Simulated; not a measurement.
**A two-dimensional sheet of TeWSe of the 1T type: a line through a two-coordinate scan**

One line of a two-coordinate grid on a two-dimensional sheet of TeWSe of the 1T type (3 atoms in the cell): thickness: height of Se2 above Te3, all heights scaled alike is varied, at lattice constant a of the sheet (both vectors scaled alike) = 3.453 Å.

Computed with an electronic-structure code (DFT PBE+D3(BJ), scalar-relativistic, plane waves, PAW, unless a step's input says otherwise).

18 further runs of the same task are left out: 18 set aside as unsound or not needed.

## Step 1: The system as given

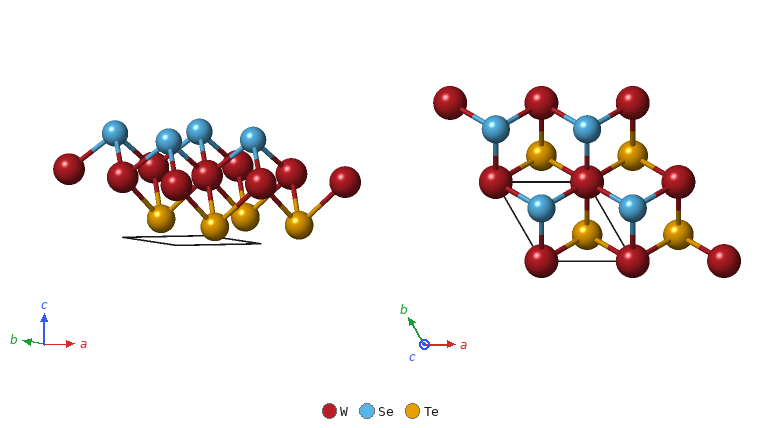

Start, viewed from the side (left, normal up) and from above (right); tungsten red, selenium blue, tellurium amber; 2×2 surface cells, with atoms on the cell's edges repeated; the outline under the slab is one cell, and the vacuum is left out.

Structure file:

```
CELL_PARAMETERS angstrom
3.45300 0.00000 0.00000
-1.72650 2.99039 0.00000
0.00000 0.00000 32.00000
ATOMIC_POSITIONS crystal
W 0.00000 0.00000 0.50303
Se 0.33333 0.66667 0.55134
Te 0.66667 0.33333 0.44530
```

This is the geometry of the first run shown, built on a cell relaxed beforehand with the same method.

## Step 2: What is varied

Atoms count from 1 in the order of the input.

The lattice constant and the thickness of a sheet are varied, nothing relaxed.

- lattice constant a of the sheet (both vectors scaled alike): 7 values from 3.174 to 3.508 Å
- thickness: height of Se2 above Te3, all heights scaled alike: 7 values from 3.393 to 3.865 Å

Nothing else is relaxed. Points are written as (first, second).

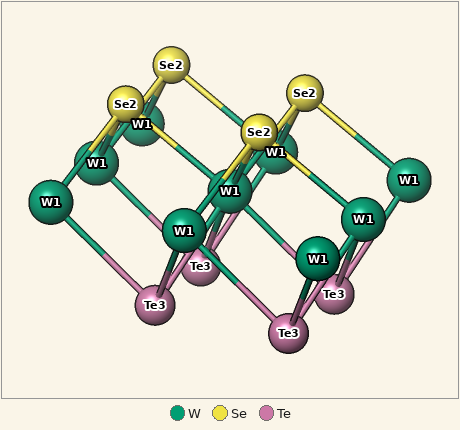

The geometry at (3.453 Å, 3.393 Å).

## Step 3: Point (3.453 Å, 3.393 Å)

Along c the cell is not periodic, so the sheet has no images above or below.

input.yaml

```yaml
crystal:
  lattice:
    - [3.453, 0.0, 0.0]
    - [-1.7265, 2.9903857193, 0.0]
    - [0.0, 0.0, 32.0]
  atoms:
    - { symbol: W, position: [0.0, 0.0, 0.5030311486] }
    - { symbol: Se, position: [0.3333333333, 0.6666666667, 0.5513359832] }
    - { symbol: Te, position: [0.6666666667, 0.3333333333, 0.4453047332] }
  periodic: [true, true, false]
basis:
  ecutwfc: 420
kpoints:
  mp_grid: { grid: [12, 12, 1] }
hamiltonian:
  xc: pbe
  dispersion: d3bj
scf:
  occupations: { method: gaussian, width: 0.01 }
output:
  forces: true
  stress: true
  eigenvalues: true
```

Started as:

```bash
dft run input.yaml --threads 1 --pin off --max-ram 3072MiB --backend cpu --events-out ev --progress --plain --runs-dir out
```

Log (excerpt; [...] marks lines left out):

```text
Warning: RAYON_NUM_THREADS=1 ignored (pool sized by the plan → 1); use --threads N
[...]
Pseudopotentials: kind: paw
Pseudopotential: W, paw, valence charge 14, recommended cutoff 420 eV (normal), W.paw
Pseudopotential: Se, paw, valence charge 16, recommended cutoff 420 eV (normal), Se.paw
Pseudopotential: Te, paw, valence charge 16, recommended cutoff 420 eV (normal), Te.paw
Functional definition: PBE
[...]
Crystal: 3 atoms, lattice volume = 330.426 Å³
Basis set: ecut = 420 eV, 6443 PW (Γ), exchange–correlation on 48×48×432 points (8 copies of the dense FFT grid, shifted against one another)
Bands: 28, of which v1, the nominal top of the filled ones, is band 23 counted from 1 (22 counted from 0)
Symmetry: 6 space group operations
Space group: P3m1 (ITA 156), of the structure as read, at distance tolerance 6.9e-5 Å
k-points: 19 of 144 (time reversal used)
[...]
SCF iter   1: F=—  HF=-22835.101437 eV  |F-HF|=—  |Δ(HF+E_count)|=         —  Δρ=2.06e-3  dr2=2.12e-2  ethr=1.77e-3  ⟨swp⟩=16.1  Hψ=4018  notcnv=0
[...]
SCF iter   9: F=-22835.102128 eV  HF=-22835.102128 eV  |F-HF|=9.06e-9  |Δ(HF+E_count)|=   6.70e-8  Δρ=2.57e-6  dr2=7.65e-8  ethr=2.17e-10  ⟨swp⟩=15.4  Hψ=3083  notcnv=0
[...]
SCF converged after 9 iterations
Free energy (F): -22835.102128 eV
[...]
E sigma→0 (E₀):  -22835.102021 eV
Entropy (-TS):   -0.000214 eV (-0.071 meV/atom)
Fermi energy:    -3.987465 eV
[...]
--- Forces (eV/Å), atoms counted from 1 ---
  atom   1  W      0.00000000    -0.00000000     0.06954842
  atom   2  Se     0.00000000     0.00000000     0.77053113
  atom   3  Te     0.00000000    -0.00000000    -0.84011287
[...]
--- 2D stress c σ (N/m, compression-positive) ---
       -0.252855       0.000000       0.000000
        0.000000      -0.252855       0.000000
        0.000000       0.000000       0.000000
  P = ½ c Tr σ = -0.2529 N/m
--- Band table (eV; the first three rows and the last of 19) ---
[...]
  ° read free of the cell's end (the report's vacuum.weakly_bound_levels)
```

Wall time 15 s (1 thread of Arm Neoverse V2, shared host); peak memory 0.53 GiB.

From the log: work function 4.24 eV (top face), 3.73 eV (bottom face).

## Step 4: Point (3.453 Å, 3.472 Å)

input.yaml

```yaml
crystal:
  lattice:
    - [3.453, 0.0, 0.0]
    - [-1.7265, 2.9903857193, 0.0]
    - [0.0, 0.0, 32.0]
  atoms:
    - { symbol: W, position: [0.0, 0.0, 0.503140831] }
    - { symbol: Se, position: [0.3333333333, 0.6666666667, 0.5525703582] }
    - { symbol: Te, position: [0.6666666667, 0.3333333333, 0.4440703582] }
  periodic: [true, true, false]
basis:
  ecutwfc: 420
kpoints:
  mp_grid: { grid: [12, 12, 1] }
hamiltonian:
  xc: pbe
  dispersion: d3bj
scf:
  occupations: { method: gaussian, width: 0.01 }
output:
  forces: true
  stress: true
  eigenvalues: true
```

Started as:

```bash
dft run input.yaml --threads 1 --pin off --max-ram 3072MiB --backend cpu --events-out ev --progress --plain --runs-dir out
```

Log (excerpt; [...] marks lines left out):

```text
Warning: RAYON_NUM_THREADS=1 ignored (pool sized by the plan → 1); use --threads N
[...]
[... 5 set-up lines as earlier in the session ...]
[...]
Crystal: 3 atoms, lattice volume = 330.426 Å³
Basis set: ecut = 420 eV, 6443 PW (Γ), exchange–correlation on 48×48×432 points (8 copies of the dense FFT grid, shifted against one another)
Bands: 28, of which v1, the nominal top of the filled ones, is band 23 counted from 1 (22 counted from 0)
[... 2 set-up lines as earlier in the session ...]
k-points: 19 of 144 (time reversal used)
[...]
SCF iter   1: F=—  HF=-22835.142538 eV  |F-HF|=—  |Δ(HF+E_count)|=         —  Δρ=1.77e-3  dr2=1.50e-2  ethr=1.77e-3  ⟨swp⟩=15.5  Hψ=3968  notcnv=0
[...]
SCF iter   9: F=-22835.144327 eV  HF=-22835.144327 eV  |F-HF|=2.77e-8  |Δ(HF+E_count)|=   3.79e-8  Δρ=2.02e-6  dr2=3.74e-8  ethr=2.17e-10  ⟨swp⟩=16.6  Hψ=2892  notcnv=0
[...]
SCF converged after 9 iterations
Free energy (F): -22835.144327 eV
[...]
E sigma→0 (E₀):  -22835.144220 eV
Entropy (-TS):   -0.000214 eV (-0.071 meV/atom)
Fermi energy:    -4.030819 eV
[...]
--- Forces (eV/Å), atoms counted from 1 ---
  atom   1  W      0.00000000    -0.00000000     0.03163001
  atom   2  Se    -0.00000000    -0.00000000     0.24951909
  atom   3  Te     0.00000000    -0.00000000    -0.28117368
[...]
--- 2D stress c σ (N/m, compression-positive) ---
       -1.864594       0.000000       0.000000
        0.000000      -1.864594       0.000000
        0.000000       0.000000       0.000000
  P = ½ c Tr σ = -1.8646 N/m
--- Band table (eV; the first three rows and the last of 19) ---
[...]
  ° read free of the cell's end (the report's vacuum.weakly_bound_levels)
```

It took 14 s on 1 thread of Arm Neoverse V2, shared host; peak memory 0.53 GiB.

This gives work function 4.30 eV (top face), 3.76 eV (bottom face).

## Step 5: Grid point (3.453 Å, 3.551 Å)

input.yaml

```yaml
crystal:
  lattice:
    - [3.453, 0.0, 0.0]
    - [-1.7265, 2.9903857193, 0.0]
    - [0.0, 0.0, 32.0]
  atoms:
    - { symbol: W, position: [0.0, 0.0, 0.5032505134] }
    - { symbol: Se, position: [0.3333333333, 0.6666666667, 0.5538047332] }
    - { symbol: Te, position: [0.6666666667, 0.3333333333, 0.4428359832] }
  periodic: [true, true, false]
basis:
  ecutwfc: 420
kpoints:
  mp_grid: { grid: [12, 12, 1] }
hamiltonian:
  xc: pbe
  dispersion: d3bj
scf:
  occupations: { method: gaussian, width: 0.01 }
output:
  forces: true
  stress: true
  eigenvalues: true
```

Started as:

```bash
dft run input.yaml --threads 1 --pin off --max-ram 3072MiB --backend cpu --events-out ev --progress --plain --runs-dir out
```

Log (excerpt; [...] marks lines left out):

```text
Warning: RAYON_NUM_THREADS=1 ignored (pool sized by the plan → 1); use --threads N
[...]
[... 5 set-up lines as earlier in the session ...]
[...]
Crystal: 3 atoms, lattice volume = 330.426 Å³
Basis set: ecut = 420 eV, 6443 PW (Γ), exchange–correlation on 48×48×432 points (8 copies of the dense FFT grid, shifted against one another)
Bands: 28, of which v1, the nominal top of the filled ones, is band 23 counted from 1 (22 counted from 0)
[... 2 set-up lines as earlier in the session ...]
k-points: 19 of 144 (time reversal used)
[...]
SCF iter   1: F=—  HF=-22835.143412 eV  |F-HF|=—  |Δ(HF+E_count)|=         —  Δρ=1.57e-3  dr2=1.43e-2  ethr=1.77e-3  ⟨swp⟩=15.3  Hψ=3958  notcnv=0
[...]
SCF iter   9: F=-22835.145330 eV  HF=-22835.145330 eV  |F-HF|=2.25e-8  |Δ(HF+E_count)|=   1.47e-7  Δρ=2.05e-6  dr2=3.32e-8  ethr=2.17e-10  ⟨swp⟩=16.3  Hψ=2762  notcnv=0
[...]
SCF converged after 9 iterations
Free energy (F): -22835.145330 eV
[...]
E sigma→0 (E₀):  -22835.145220 eV
Entropy (-TS):   -0.000221 eV (-0.074 meV/atom)
Fermi energy:    -4.066359 eV
[...]
--- Forces (eV/Å), atoms counted from 1 ---
  atom   1  W      0.00000000    -0.00000000     0.02172017
  atom   2  Se     0.00000000    -0.00000000    -0.24621881
  atom   3  Te     0.00000000     0.00000000     0.22451380
[...]
--- 2D stress c σ (N/m, compression-positive) ---
       -3.295420       0.000000       0.000000
        0.000000      -3.295420       0.000000
        0.000000       0.000000       0.000000
  P = ½ c Tr σ = -3.2954 N/m
--- Band table (eV; the first three rows and the last of 19) ---
[...]
  ° read free of the cell's end (the report's vacuum.weakly_bound_levels)
```

Run time: 14 s. Hardware: 1 thread of Arm Neoverse V2, shared host; peak memory 0.53 GiB.

This gives work function 4.34 eV (top face), 3.79 eV (bottom face).

## Step 6: Point (3.453 Å, 3.629 Å)

input.yaml

```yaml
crystal:
  lattice:
    - [3.453, 0.0, 0.0]
    - [-1.7265, 2.9903857193, 0.0]
    - [0.0, 0.0, 32.0]
  atoms:
    - { symbol: W, position: [0.0, 0.0, 0.5033588075] }
    - { symbol: Se, position: [0.3333333333, 0.6666666667, 0.5550234832] }
    - { symbol: Te, position: [0.6666666667, 0.3333333333, 0.4416172332] }
  periodic: [true, true, false]
basis:
  ecutwfc: 420
kpoints:
  mp_grid: { grid: [12, 12, 1] }
hamiltonian:
  xc: pbe
  dispersion: d3bj
scf:
  occupations: { method: gaussian, width: 0.01 }
output:
  forces: true
  stress: true
  eigenvalues: true
```

Started as:

```bash
dft run input.yaml --threads 1 --pin off --max-ram 3072MiB --backend cpu --events-out ev --progress --plain --runs-dir out
```

Log (excerpt; [...] marks lines left out):

```text
[...]
SCF converged after 7 iterations
Free energy (F): -22835.109542 eV
[...]
E sigma→0 (E₀):  -22835.109520 eV
Entropy (-TS):   -0.000044 eV (-0.015 meV/atom)
Fermi energy:    -4.106752 eV
[...]
--- Forces (eV/Å), atoms counted from 1 ---
  atom   1  W     -0.00000000    -0.00000000     0.07320858
  atom   2  Se    -0.00000000    -0.00000000    -0.71641178
  atom   3  Te     0.00000000     0.00000000     0.64316059
[...]
--- 2D stress c σ (N/m, compression-positive) ---
       -4.614272       0.000000       0.000000
        0.000000      -4.614272       0.000000
        0.000000       0.000000       0.000000
  P = ½ c Tr σ = -4.6143 N/m
--- Band table (eV; the first three rows and the last of 19) ---
[...]
  ° read free of the cell's end (the report's vacuum.weakly_bound_levels)
```

It took 13 s on 1 thread of Arm Neoverse V2, shared host; peak memory 0.52 GiB.

Read from this run: gap on the mesh 0.03 eV (a mesh can miss band crossings, so it may be none).

## Step 7: Point (3.453 Å, 3.708 Å)

input.yaml

```yaml
crystal:
  lattice:
    - [3.453, 0.0, 0.0]
    - [-1.7265, 2.9903857193, 0.0]
    - [0.0, 0.0, 32.0]
  atoms:
    - { symbol: W, position: [0.0, 0.0, 0.5034684899] }
    - { symbol: Se, position: [0.3333333333, 0.6666666667, 0.5562578582] }
    - { symbol: Te, position: [0.6666666667, 0.3333333333, 0.4403828582] }
  periodic: [true, true, false]
basis:
  ecutwfc: 420
kpoints:
  mp_grid: { grid: [12, 12, 1] }
hamiltonian:
  xc: pbe
  dispersion: d3bj
scf:
  occupations: { method: gaussian, width: 0.01 }
output:
  forces: true
  stress: true
  eigenvalues: true
```

Started as:

```bash
dft run input.yaml --threads 1 --pin off --max-ram 3072MiB --backend cpu --events-out ev --progress --plain --runs-dir out
```

Log (excerpt; [...] marks lines left out):

```text
[...]
SCF converged after 9 iterations
Free energy (F): -22835.039220 eV
[...]
E sigma→0 (E₀):  -22835.039220 eV
Fermi energy:    -4.148810 eV
[...]
--- Forces (eV/Å), atoms counted from 1 ---
  atom   1  W     -0.00000000    -0.00000000     0.10353804
  atom   2  Se    -0.00000000    -0.00000000    -1.15428894
  atom   3  Te    -0.00000000     0.00000000     1.05079151
[...]
--- 2D stress c σ (N/m, compression-positive) ---
       -5.730539       0.000000       0.000000
       -0.000000      -5.730539      -0.000000
        0.000000       0.000000       0.000000
  P = ½ c Tr σ = -5.7305 N/m
--- Band table (eV; the first three rows and the last of 19) ---
[...]
  ° read free of the cell's end (the report's vacuum.weakly_bound_levels)
```

It took 14 s on 1 thread of Arm Neoverse V2, shared host; peak memory 0.53 GiB.

Read from this run: gap on the mesh 0.07 eV (a mesh can miss band crossings, so it may be none).

## Step 8: The run at (3.453 Å, 3.787 Å)

input.yaml

```yaml
crystal:
  lattice:
    - [3.453, 0.0, 0.0]
    - [-1.7265, 2.9903857193, 0.0]
    - [0.0, 0.0, 32.0]
  atoms:
    - { symbol: W, position: [0.0, 0.0, 0.5035781723] }
    - { symbol: Se, position: [0.3333333333, 0.6666666667, 0.5574922332] }
    - { symbol: Te, position: [0.6666666667, 0.3333333333, 0.4391484832] }
  periodic: [true, true, false]
basis:
  ecutwfc: 420
kpoints:
  mp_grid: { grid: [12, 12, 1] }
hamiltonian:
  xc: pbe
  dispersion: d3bj
scf:
  occupations: { method: gaussian, width: 0.01 }
output:
  forces: true
  stress: true
  eigenvalues: true
```

Started as:

```bash
dft run input.yaml --threads 1 --pin off --max-ram 3072MiB --backend cpu --events-out ev --progress --plain --runs-dir out
```

Log (excerpt; [...] marks lines left out):

```text
Warning: RAYON_NUM_THREADS=1 ignored (pool sized by the plan → 1); use --threads N
[...]
[... 5 set-up lines as earlier in the session ...]
[...]
Crystal: 3 atoms, lattice volume = 330.426 Å³
Basis set: ecut = 420 eV, 6443 PW (Γ), exchange–correlation on 48×48×432 points (8 copies of the dense FFT grid, shifted against one another)
Bands: 28, of which v1, the nominal top of the filled ones, is band 23 counted from 1 (22 counted from 0)
[... 2 set-up lines as earlier in the session ...]
k-points: 19 of 144 (time reversal used)
[...]
SCF iter   1: F=—  HF=-22834.937036 eV  |F-HF|=—  |Δ(HF+E_count)|=         —  Δρ=1.76e-3  dr2=5.88e-2  ethr=1.77e-3  ⟨swp⟩=15.3  Hψ=3907  notcnv=0
[...]
SCF iter   9: F=-22834.937039 eV  HF=-22834.937039 eV  |F-HF|=5.54e-9  |Δ(HF+E_count)|=   4.76e-8  Δρ=1.85e-6  dr2=1.84e-8  ethr=2.17e-10  ⟨swp⟩=17.2  Hψ=2983  notcnv=0
[...]
SCF converged after 9 iterations
Free energy (F): -22834.937039 eV
[...]
E sigma→0 (E₀):  -22834.937039 eV
Fermi energy:    -4.187817 eV
[...]
--- Forces (eV/Å), atoms counted from 1 ---
  atom   1  W     -0.00000000    -0.00000000     0.14831825
  atom   2  Se     0.00000000    -0.00000000    -1.56339822
  atom   3  Te     0.00000000     0.00000000     1.41508139
[...]
--- 2D stress c σ (N/m, compression-positive) ---
       -6.695858       0.000000       0.000000
        0.000000      -6.695858       0.000000
        0.000000       0.000000       0.000000
  P = ½ c Tr σ = -6.6959 N/m
--- Band table (eV; the first three rows and the last of 19) ---
[...]
  ° read free of the cell's end (the report's vacuum.weakly_bound_levels)
```

It took 15 s on 1 thread of Arm Neoverse V2, shared host; peak memory 0.53 GiB.

From the log: gap on the mesh 0.12 eV (a mesh can miss band crossings, so it may be none).

## Step 9: The run at (3.453 Å, 3.865 Å)

input.yaml

```yaml
crystal:
  lattice:
    - [3.453, 0.0, 0.0]
    - [-1.7265, 2.9903857193, 0.0]
    - [0.0, 0.0, 32.0]
  atoms:
    - { symbol: W, position: [0.0, 0.0, 0.5036864663] }
    - { symbol: Se, position: [0.3333333333, 0.6666666667, 0.5587109832] }
    - { symbol: Te, position: [0.6666666667, 0.3333333333, 0.4379297332] }
  periodic: [true, true, false]
basis:
  ecutwfc: 420
kpoints:
  mp_grid: { grid: [12, 12, 1] }
hamiltonian:
  xc: pbe
  dispersion: d3bj
scf:
  occupations: { method: gaussian, width: 0.01 }
output:
  forces: true
  stress: true
  eigenvalues: true
  write_density: true
  write_potential: true
  elf: true
  volumetric_format: npy
```

Started as:

```bash
dft run input.yaml --threads 1 --pin off --max-ram 3072MiB --backend cpu --events-out ev --progress --plain --runs-dir out
```

Log (excerpt; [...] marks lines left out):

```text
[...]
WARN: The output density's exchange-correlation potential varies sharply where the density is thin. Do not read a vacuum level from v_tot or v_xc, or from such a field of the output density. On a cell that repeats whose density bears no net charge and no dipole along the vacuum's axis use [...]
SCF converged after 10 iterations
Free energy (F): -22834.807762 eV
[...]
E sigma→0 (E₀):  -22834.807762 eV
Fermi energy:    -4.224372 eV
[...]
--- Forces (eV/Å), atoms counted from 1 ---
  atom   1  W      0.00000000    -0.00000000     0.20765898
  atom   2  Se     0.00000000    -0.00000000    -1.93916149
  atom   3  Te     0.00000000     0.00000000     1.73157845
[...]
--- 2D stress c σ (N/m, compression-positive) ---
       -7.518868      -0.000000      -0.000000
        0.000000      -7.518868       0.000000
        0.000000       0.000000       0.000000
  P = ½ c Tr σ = -7.5189 N/m
--- Band table (eV; the first three rows and the last of 19) ---
[...]
  ° read free of the cell's end (the report's vacuum.weakly_bound_levels)
```

Run time: 20 s. Hardware: 1 thread of Arm Neoverse V2, shared host; peak memory 0.53 GiB.

This gives gap on the mesh 0.16 eV (a mesh can miss band crossings, so it may be none).

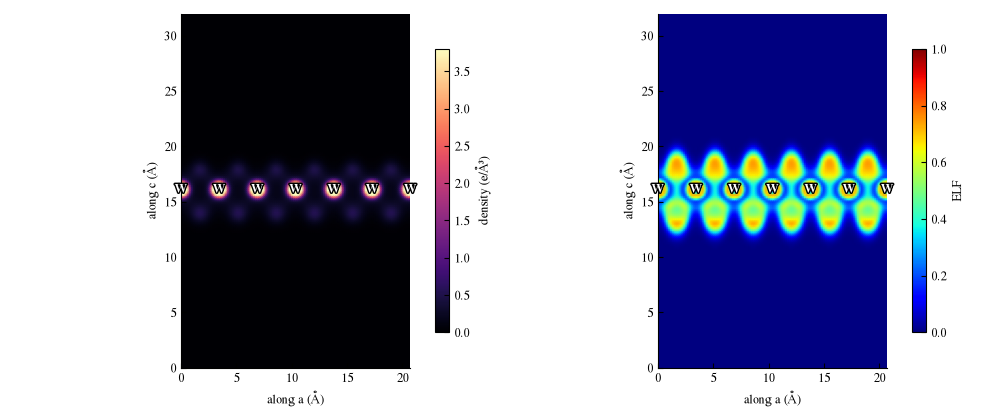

Density (left) and ELF (right) in a lattice plane of the grid's cell (edges 3.45 and 32.00 Å, at 0.000 of the third edge), which holds W. Only atoms in the plane are labelled; the density scale stops at 3.80 e/Å³. Both are smooth fields of the valence electrons: close to the nuclei they are not physical.

The highest ELF values outside the cores: 0.88 beside Se, off the lines to its neighbours, 0.9 Å from Se; 0.82 beside Te, off the lines to its neighbours, 1.4 Å from Te; 0.79 on the Se–W line, 0.9 Å from Se.

## Step 10: The line in numbers

```
thickness: height of Se2 above Te3, all heights scaled alike (Å)  step  energy (meV/atom)  slope (meV/atom per Å)  band gap on the k-mesh (eV)
                                                           3.393     3                 14                    −269                        0.000
                                                           3.472     4               0.33                     −89                        0.000
                                                           3.551     5                  0                      78                        0.000
                                                           3.629     6                 12                     225                        0.027
                                                           3.708     7                 35                     366                        0.071
                                                           3.787     8                 69                     494                        0.116
                                                           3.865     9                113                     609                        0.161
```

Energies count from the lowest point of the line. Slopes come from the forces (and the stress, where the cell changes), not from differences of energies.

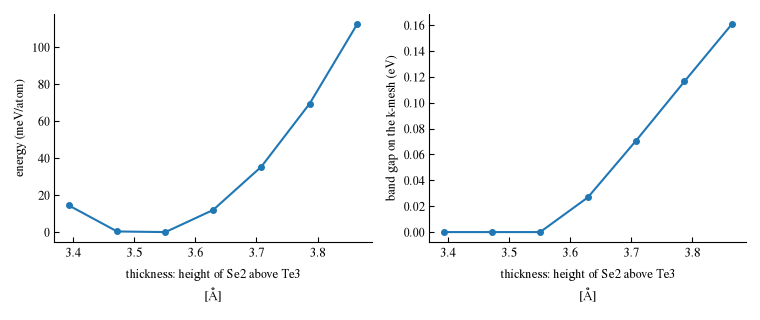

Energy and band gap on the k-mesh along the line.

What this shows: The lowest point of the line is at 3.551 Å. A fit to energies and slopes at the lowest point and its two neighbours puts the minimum at 3.5132 Å, with a curvature of about 2100 meV/atom per Å². The highest point computed, at 3.865 Å, lies 113 meV/atom above the lowest. The gap on the mesh reads zero on part of the line; semilocal functionals close small gaps early. This is one cut through a surface in two coordinates; the map's lowest point lies off it. The gap on the mesh closes on part of the grid. Spin-orbit coupling is left out, which matters for the bands of Te, W.
